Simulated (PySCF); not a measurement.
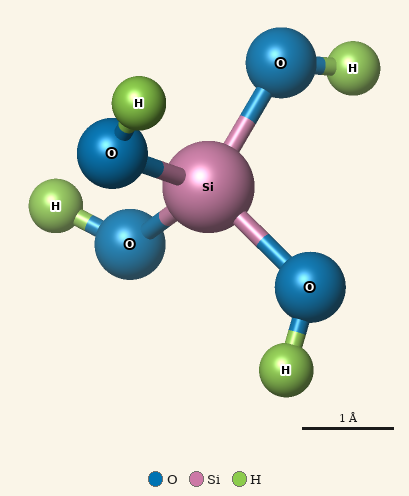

Figure 1. The structure (ball-and-stick view, seen at a tilt). Bond lengths as drawn: H–O 0.95 Å and O–Si 1.62 Å.

SiH4O4: NMR shielding calculation

The run: NMR shielding calculation of SiH4O4 (monosilicic acid), SMILES O[Si](O)(O)O. Method and program: GIAO WP04/6-31G* NMR shielding, non-relativistic, gas phase (PySCF 2.14.0).

The geometry comes from this level: GFN2-xTB. It belongs to a series of runs on one base structure; here: WP04/6-31G*; aux def2-universal-jkfit; guess atom.

### Input file
```
{"job": {"kind": "nmr", "xc": "WP04", "basis": "6-31G*", "pop": false, "scf": {"aux": "def2-universal-jkfit", "guess": "atom"}}, "charge": 0, "multiplicity": 1}
O      0.516668     1.304714    -0.823487
Si     0.001644     0.001000    -0.002015
O      1.146304    -1.139508    -0.171711
O     -1.456836    -0.382174    -0.606583
O     -0.200108     0.222030     1.594804
H     -0.105980     2.003142    -1.001237
H      1.533570    -1.269285    -1.032078
H     -1.996119    -1.005358    -0.129414
H      0.574419     0.271433     2.146541
```

The first line tells a small driver script what to run in PySCF; the rest is the geometry in Å.

Machine: 1 CPU thread, shared host.

Launch command:
```bash
OMP_NUM_THREADS=1 python <driver script> task.json out
```

### Output
```
final grid: 78248 points
cycle   1  E = -601.1254654852  dE =  1.407e+00  |g| = 2.073e+00  |ddm| = 3.116e+00
cycle   2  E = -600.2167232558  dE =  9.087e-01  |g| = 2.966e+00  |ddm| = 3.271e+00
cycle   3  E = -601.9141215950  dE = -1.697e+00  |g| = 9.431e-02  |ddm| = 2.156e+00
cycle   4  E = -601.9157051398  dE = -1.584e-03  |g| = 3.960e-02  |ddm| = 1.236e-01
cycle   5  E = -601.9160822452  dE = -3.771e-04  |g| = 1.729e-03  |ddm| = 4.471e-02
cycle   6  E = -601.9160827769  dE = -5.317e-07  |g| = 6.094e-04  |ddm| = 1.488e-03
cycle   7  E = -601.9160828189  dE = -4.196e-08  |g| = 3.818e-04  |ddm| = 5.861e-04
cycle   8  E = -601.9160828458  dE = -2.695e-08  |g| = 1.654e-05  |ddm| = 2.444e-04
cycle   9  E = -601.9160828459  dE = -4.900e-11  |g| = 4.446e-06  |ddm| = 1.327e-05
converged SCF energy = -601.9160828459

GIAO shielding tensors (ppm)
atom      isotropic    diamagn.    paramagn.     s11        s22        s33       span
  0 O      296.078     392.502     -96.424    271.470    277.512    339.251     67.780
  1 Si     463.379     878.081    -414.702    458.531    458.685    472.920     14.389
  2 O      295.993     392.503     -96.510    271.434    277.338    339.206     67.772
  3 O      296.089     392.512     -96.423    271.596    277.404    339.267     67.671
  4 O      296.022     392.500     -96.478    271.473    277.459    339.135     67.661
  5 H       31.033      28.955       2.078     23.342     25.931     43.825     20.483
  6 H       31.033      28.951       2.082     23.348     25.916     43.837     20.490
  7 H       31.039      28.964       2.075     23.352     25.919     43.845     20.493
  8 H       31.042      28.962       2.080     23.354     25.931     43.840     20.486
```

### Summary

| quantity | value |
| --- | --- |
| outcome | converged |
| total energy | −601.916083 hartree |
| HOMO | −9.83 eV |
| LUMO | −0.48 eV |
| dipole moment | 0.02 D |
| isotropic shielding, O | 296.0 to 296.1 ppm |
| isotropic shielding, Si | 463.4 ppm |
| isotropic shielding, H | 31.0 ppm |
| wall time | 4 s |
| peak memory | 0.56 GiB |

### Notes

Settings chosen away from the usual ones: WP04/6-31G*; aux def2-universal-jkfit; guess atom.

Hardware: one thread of Intel Xeon Platinum 8375C. The machine was shared with other jobs.
